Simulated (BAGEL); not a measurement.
**A workflow on singlet C2H7Si+**

We compute a single-point energy (singlet C2H7Si+, HF/cc-pVDZ), then a single-point energy (doublet C2H7Si, NEVPT2(3,3)/cc-pVDZ), then a single-point energy (doublet C2H7Si, CASPT2(3,3)/cc-pVDZ) of C2H7Si. 

The calculation is run with BAGEL 1.2.2.

## 1. The system as given

C2H7Si+: 10 atoms, total charge +1, spin state singlet. As SMILES of the parent species, `C[SiH]C`. The C1–H6 distance was set to 2.076 Å, away from the relaxed value. That shape belongs to the parent species and isn't relaxed for this state. At this shape a bond of the SMILES string is far longer than usual.

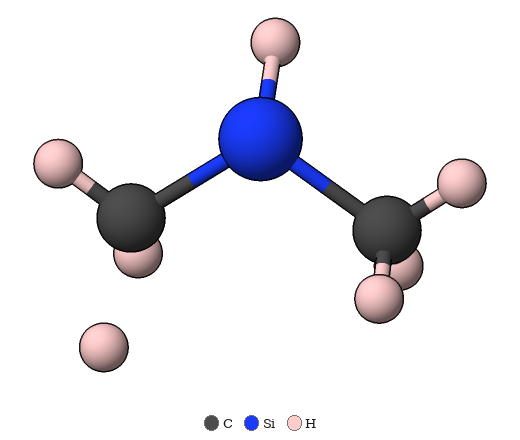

Viewed from a chosen angle; carbon dark grey, silicon blue, hydrogen pink.

## 2. The energy at HF/cc-pVDZ (density fitting with svp-jkfit) (run 1)

calc.json reads:

```json
{ "bagel" : [

{
  "title" : "molecule",
  "basis" : "cc-pvdz.json",
  "df_basis" : "svp-jkfit",
  "angstrom" : false,
  "geometry" : [
    { "atom" : "C", "xyz" : [    -0.59502940,     1.37948117,    -2.85617742 ] },
    { "atom" : "Si", "xyz" : [     2.51319213,     1.28008158,    -1.15069959 ] },
    { "atom" : "C", "xyz" : [     2.82594180,    -1.62952973,     0.85335496 ] },
    { "atom" : "H", "xyz" : [    -0.79987572,    -0.26968282,    -4.08979063 ] },
    { "atom" : "H", "xyz" : [    -0.74639647,     3.07324270,    -4.02459508 ] },
    { "atom" : "H", "xyz" : [    -3.58877888,     1.37553165,    -0.32200933 ] },
    { "atom" : "H", "xyz" : [     4.64404730,     1.42294487,    -2.99979660 ] },
    { "atom" : "H", "xyz" : [     1.33589275,    -1.70833131,     2.28009819 ] },
    { "atom" : "H", "xyz" : [     4.64593703,    -1.66978090,     1.82429625 ] },
    { "atom" : "H", "xyz" : [     2.68477926,    -3.33349578,    -0.31298400 ] }
  ]
},

{ "title" : "hf", "charge" : 1 },

{ "title" : "print", "file" : "orbitals.molden", "orbitals" : true }

]}
```

The basis set cc-pVDZ is read from a file made from the Basis Set Exchange's data (not shown).

On the command line:

```sh
BAGEL_NUM_THREADS=1 BAGEL calc.json > calc.out
```

Standard output:

```text
* using 1 threads per process

  ===============================================================
  ===============================================================

  *** Geometry ***

  { "atom" : "C", "xyz" : [     -0.595029,      1.379481,     -2.856177 ] },
  { "atom" : "Si", "xyz" : [      2.513192,      1.280082,     -1.150700 ] },
  { "atom" : "C", "xyz" : [      2.825942,     -1.629530,      0.853355 ] },
  { "atom" : "H", "xyz" : [     -0.799876,     -0.269683,     -4.089791 ] },
  { "atom" : "H", "xyz" : [     -0.746396,      3.073243,     -4.024595 ] },
  { "atom" : "H", "xyz" : [     -3.588779,      1.375532,     -0.322009 ] },
  { "atom" : "H", "xyz" : [      4.644047,      1.422945,     -2.999797 ] },
  { "atom" : "H", "xyz" : [      1.335893,     -1.708331,      2.280098 ] },
  { "atom" : "H", "xyz" : [      4.645937,     -1.669781,      1.824296 ] },
  { "atom" : "H", "xyz" : [      2.684779,     -3.333496,     -0.312984 ] },

  Number of auxiliary basis functions:      404

  Since a DF basis is specified, we compute 2- and 3-index integrals:
    o Being stored without compression. Storage requirement is 0.021 GB

  Number of basis functions:       81
  Number of electrons      :       33

    * METHOD: MOLECULE                             0.15

  *** RHF ***

  === Nuclear Repulsion ===
   102.9661826832

      * DIIS with orbital gradients will be used.

  === RHF iteration (cc-pvdz.json) ===
      0       -368.12322908          0.01447961           0.04
      1       -368.24996394          0.00826751           0.04
      2       -368.28345323          0.00179632           0.04
      3       -368.28628893          0.00062960           0.04
      4       -368.28657108          0.00016241           0.04
      5       -368.28660855          0.00005847           0.04
      6       -368.28661411          0.00001864           0.04
      7       -368.28661477          0.00000691           0.04
      8       -368.28661487          0.00000163           0.04
      9       -368.28661488          0.00000045           0.04
     10       -368.28661488          0.00000022           0.04
     11       -368.28661488          0.00000007           0.04
     12       -368.28661488          0.00000003           0.04
     13       -368.28661488          0.00000001           0.04
     14       -368.28661488          0.00000001           0.04
    * SCF iteration converged.

    * Permanent dipole moment:
           (   -0.369192,    -0.618672,    -0.170819) a.u.

    * METHOD: HF                                   0.67

    * METHOD: PRINT                                0.01

  ===============================================================
```

Wall time 1 s (1 thread of Arm Neoverse V2, shared host); peak memory 0.14 GiB.

## 3. Doublet neutral C2H7Si: a single-point energy at NEVPT2(3,3)/cc-pVDZ (density fitting with svp-jkfit) (run 2)

input.json reads:

```json
{ "bagel" : [

{
  "title" : "molecule",
  "basis" : "cc-pvdz.json",
  "df_basis" : "svp-jkfit",
  "angstrom" : false,
  "geometry" : [
    { "atom" : "C", "xyz" : [    -0.59502940,     1.37948117,    -2.85617742 ] },
    { "atom" : "Si", "xyz" : [     2.51319213,     1.28008158,    -1.15069959 ] },
    { "atom" : "C", "xyz" : [     2.82594180,    -1.62952973,     0.85335496 ] },
    { "atom" : "H", "xyz" : [    -0.79987572,    -0.26968282,    -4.08979063 ] },
    { "atom" : "H", "xyz" : [    -0.74639647,     3.07324270,    -4.02459508 ] },
    { "atom" : "H", "xyz" : [    -3.58877888,     1.37553165,    -0.32200933 ] },
    { "atom" : "H", "xyz" : [     4.64404730,     1.42294487,    -2.99979660 ] },
    { "atom" : "H", "xyz" : [     1.33589275,    -1.70833131,     2.28009819 ] },
    { "atom" : "H", "xyz" : [     4.64593703,    -1.66978090,     1.82429625 ] },
    { "atom" : "H", "xyz" : [     2.68477926,    -3.33349578,    -0.31298400 ] }
  ]
},

{
  "title" : "hf",
  "charge" : 1
},

{
  "title" : "casscf",
  "nstate" : 1,
  "nact" : 3,
  "nclosed" : 15,
  "nspin" : 1,
  "active" : [16, 17, 18],
  "maxiter" : 200,
  "natocc" : true
},

{
  "title" : "nevpt2",
  "nstate" : 1,
  "nact" : 3,
  "nclosed" : 15,
  "nspin" : 1,
  "active" : [16, 17, 18],
  "maxiter" : 200,
  "natocc" : true,
  "ncore" : 7
},

{
  "title" : "print",
  "file" : "orbitals.molden",
  "orbitals" : true
}

]}
```

The basis set cc-pVDZ is read from a file made from the Basis Set Exchange's data (not shown).

On the command line:

```sh
BAGEL_NUM_THREADS=1 BAGEL input.json > input.out
```

Standard output:

```text
* using 1 threads per process

  ===============================================================
  ===============================================================

  *** Geometry ***

  { "atom" : "C", "xyz" : [     -0.595029,      1.379481,     -2.856177 ] },
  { "atom" : "Si", "xyz" : [      2.513192,      1.280082,     -1.150700 ] },
  { "atom" : "C", "xyz" : [      2.825942,     -1.629530,      0.853355 ] },
[... 6 lines of this table left out ...]
  { "atom" : "H", "xyz" : [      2.684779,     -3.333496,     -0.312984 ] },

  Number of auxiliary basis functions:      404

  Since a DF basis is specified, we compute 2- and 3-index integrals:
    o Being stored without compression. Storage requirement is 0.021 GB

[... 18 lines left out ...]
    * SCF iteration converged.
[... 1 line left out ...]
    * Permanent dipole moment:
[... 28 lines left out ...]
    * Second-order optimization converged. *
[... 5 lines left out ...]
      0  0      -368.55499790     5.60e-02      0.00
      1  0      -368.61538918     6.72e-03      0.00
      2  0      -368.61633027     1.09e-03      0.00
[... 4 lines of this table left out ...]
      7  0 *    -368.61635836     7.99e-16      0.00

     * ci vector, state   0, <S^2> = 0.7500
       2a.    -0.9391746761
       .a2    -0.3410525780

    * METHOD: CASSCF                               2.42

    * freezing 7 orbitals

  === DF-NEVPT2 calculation ===

    * 3-index integral transformation done
    * assembly done

      NEVPT2 correlation energy:   -0.3540009150      0.12

          (+0)     -0.2800480523
          (+0)'    -0.0146949888
          (+1)     -0.0125163950
          (+1)'    -0.0002446406
          (+2)     -0.0003629761
          (-1)     -0.0424780587
          (-1)'    -0.0003288333
          (-2)     -0.0033269702

      NEVPT2 total energy:       -368.9703592757

    * METHOD: NEVPT2                               0.21

    * METHOD: PRINT                                0.01

  ===============================================================
```

It took 3.9 s on 1 thread of Arm Neoverse V2, shared host; peak memory 0.14 GiB.

## 4. Doublet neutral C2H7Si: the energy at CASPT2(3,3)/cc-pVDZ (density fitting with svp-jkfit) (run 3)

calc.json: that of step 2 with these lines changed.

```diff
@@ -6,3 +6,3 @@
   "df_basis" : "svp-jkfit",
-  "angstrom" : false,
+  "angstrom" : "false",
   "geometry" : [
@@ -21,5 +21,34 @@
 
-{ "title" : "hf", "charge" : 1 },
+{
+  "title" : "hf",
+  "charge" : 1
+},
 
-{ "title" : "print", "file" : "orbitals.molden", "orbitals" : true }
+{
+  "title" : "casscf",
+  "nstate" : 1,
+  "nact" : 3,
+  "nclosed" : 15,
+  "nspin" : 1,
+  "active" : [16, 17, 18],
+  "maxiter" : 200,
+  "natocc" : "true"
+},
+
+{
+  "title" : "print",
+  "file" : "orbitals.molden",
+  "orbitals" : "true"
+},
+
+{
+  "title" : "smith",
+  "method" : "caspt2",
+  "ms" : "true",
+  "xms" : "true",
+  "sssr" : "true",
+  "shift" : 0.2,
+  "shift_imag" : "true",
+  "ncore" : 7
+}
```

The basis set cc-pVDZ is read from a file made from the Basis Set Exchange's data (not shown).

On the command line:

```sh
BAGEL_NUM_THREADS=1 BAGEL calc.json > calc.out
```

Standard output:

```text
* using 1 threads per process

  ===============================================================
  ===============================================================

  *** Geometry ***

  { "atom" : "C", "xyz" : [     -0.595029,      1.379481,     -2.856177 ] },
  { "atom" : "Si", "xyz" : [      2.513192,      1.280082,     -1.150700 ] },
  { "atom" : "C", "xyz" : [      2.825942,     -1.629530,      0.853355 ] },
[... 6 lines of this table left out ...]
  { "atom" : "H", "xyz" : [      2.684779,     -3.333496,     -0.312984 ] },

  Number of auxiliary basis functions:      404

  Since a DF basis is specified, we compute 2- and 3-index integrals:
    o Being stored without compression. Storage requirement is 0.021 GB

[... 18 lines left out ...]
    * SCF iteration converged.
[... 1 line left out ...]
    * Permanent dipole moment:
[... 28 lines left out ...]
    * Second-order optimization converged. *
[... 11 lines left out ...]
     * ci vector, state   0, <S^2> = 0.7500
[... 16 lines left out ...]
    * Zeroth order energy : state  0       -0.6963953415
[... 4 lines left out ...]
       #      aibj      arbs      arbi      airj      risj      airs      arst      rist         Etot      error   time
[... 2 lines left out ...]
       0  -0.27885  -0.00423  -0.04569  -0.01377  -0.00054  -0.01449  -0.00042  -0.00029   -0.3582780  0.0008279   0.05
       1  -0.27889  -0.00424  -0.04574  -0.01381  -0.00055  -0.01464  -0.00043  -0.00030   -0.3585964  0.0001053   0.05
       2  -0.27889  -0.00424  -0.04574  -0.01381  -0.00056  -0.01464  -0.00043  -0.00030   -0.3586021  0.0000149   0.05
       3  -0.27889  -0.00424  -0.04574  -0.01381  -0.00056  -0.01464  -0.00043  -0.00029   -0.3586023  0.0000023   0.05
       4  -0.27889  -0.00424  -0.04574  -0.01381  -0.00056  -0.01464  -0.00043  -0.00029   -0.3586023  0.0000003   0.05

      ------------------------------------------------------------------------------------------------------------------

    * CASPT2 energy : state  0     -368.9775848795
        w/o shift correction       -368.9749606192
        reference weight              0.8760938007

    * METHOD: SMITH                                0.40

  ===============================================================
```

Run time: 3.9 s. Hardware: 1 thread of Arm Neoverse V2, shared host; peak memory 0.14 GiB.

## 5. What came out

| quantity | value |
| --- | --- |
| run 1, HF/cc-pVDZ: total energy | -368.28661 Eh |
| run 1, HF/cc-pVDZ: HOMO energy | -15.16 eV |
| run 1, HF/cc-pVDZ: LUMO energy | -6.38 eV |
| run 1, HF/cc-pVDZ: HOMO–LUMO gap | 8.78 eV |
| doublet neutral C2H7Si, run 2: total energy | -368.97036 Eh |
| doublet neutral C2H7Si, run 3: total energy | -368.97758 Eh |
